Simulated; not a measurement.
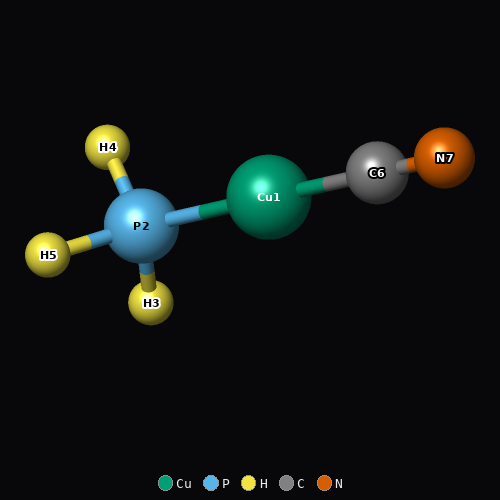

The system is Cu(PH3)(CN); the picture shows the reference structure. The first coordinate is: bond length Cu1–P2; the second: bond length P2–H4. Nothing is relaxed (all other coordinates rigid). The grid has 9 × 9 points. Points are written as (first, second). Energies are in kcal/mol, from the lowest grid point. All numbers below come from RKS PBE0-D4/def2-TZVP.

Its coordinates:

```yaml
atoms:
  - { symbol: Cu, position_ang: [0.0026, 0.0103, -0.8471] }
  - { symbol: P, position_ang: [-0.0033, -0.0128, 1.3501] }
  - { symbol: H, position_ang: [-0.9450, -0.8200, 2.0184] }
  - { symbol: H, position_ang: [-0.2277, 1.1933, 2.0427] }
  - { symbol: H, position_ang: [1.1574, -0.4345, 2.0283] }
  - { symbol: C, position_ang: [0.0072, 0.0275, -2.7177] }
  - { symbol: N, position_ang: [0.0088, 0.0362, -3.8746] }
```

Range: bond length Cu1–P2 from 1.846 to 2.857 Å; bond length P2–H4 from 1.183 to 1.832 Å.

### What landscape does the calculation give?

The lowest grid point is at (2.225 Å, 1.426 Å). It is the only kind of minimum in the scanned range. The highest grid point, (1.846 Å, 1.832 Å), lies 45.4 kcal/mol above the lowest. Round the minimum the two coordinates are nearly uncoupled.

| bond length P2–H4 ↓, bond length Cu1–P2 → | 1.846 | 1.972 | 2.098 | 2.225 | 2.351 | 2.478 | 2.604 | 2.730 | 2.857 |
| --- | --- | --- | --- | --- | --- | --- | --- | --- | --- |
| 1.832 | 45.4 | 31.5 | 25.9 | 25.0 | 26.8 | 29.8 | 33.3 | 36.9 | 40.3 |
| 1.751 | 38.8 | 24.7 | 19.1 | 18.2 | 19.9 | 22.9 | 26.4 | 30.0 | 33.4 |
| 1.669 | 32.5 | 18.4 | 12.6 | 11.7 | 13.4 | 16.5 | 20.0 | 23.5 | 27.0 |
| 1.588 | 27.1 | 12.9 | 7.2 | 6.2 | 7.9 | 10.9 | 14.4 | 18.0 | 21.4 |
| 1.507 | 23.1 | 8.9 | 3.0 | 2.1 | 3.7 | 6.7 | 10.2 | 13.8 | 17.3 |
| 1.426 | 21.2 | 6.9 | 1.0 | 0.0 | 1.7 | 4.7 | 8.2 | 11.8 | 15.3 |
| 1.345 | 22.5 | 8.1 | 2.1 | 1.1 | 2.7 | 5.7 | 9.2 | 12.9 | 16.4 |
| 1.264 | 28.3 | 13.8 | 7.8 | 6.7 | 8.4 | 11.4 | 14.9 | 18.5 | 22.1 |
| 1.183 | 40.7 | 26.2 | 20.2 | 19.1 | 20.7 | 23.7 | 27.2 | 30.9 | 34.4 |

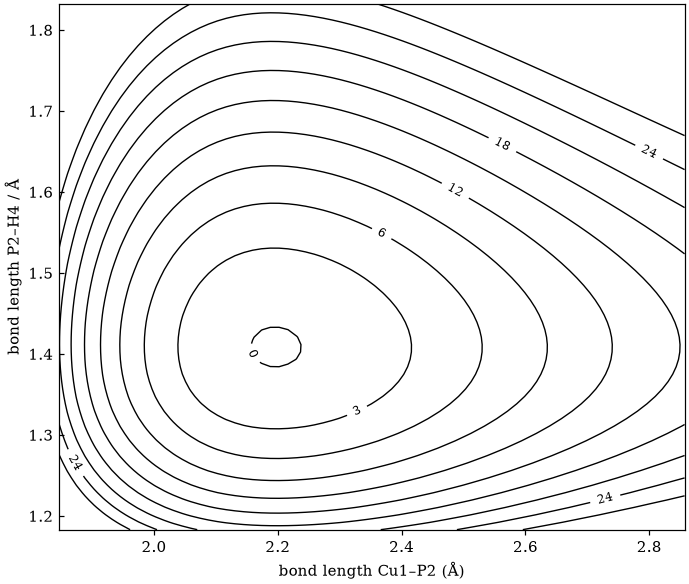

The picture shows contour lines labelled in kcal/mol (none above 27). Between grid points the surface is interpolated.

The whole map (81 points run) took 13 min on 1 thread of Arm Neoverse V1, on a shared host.
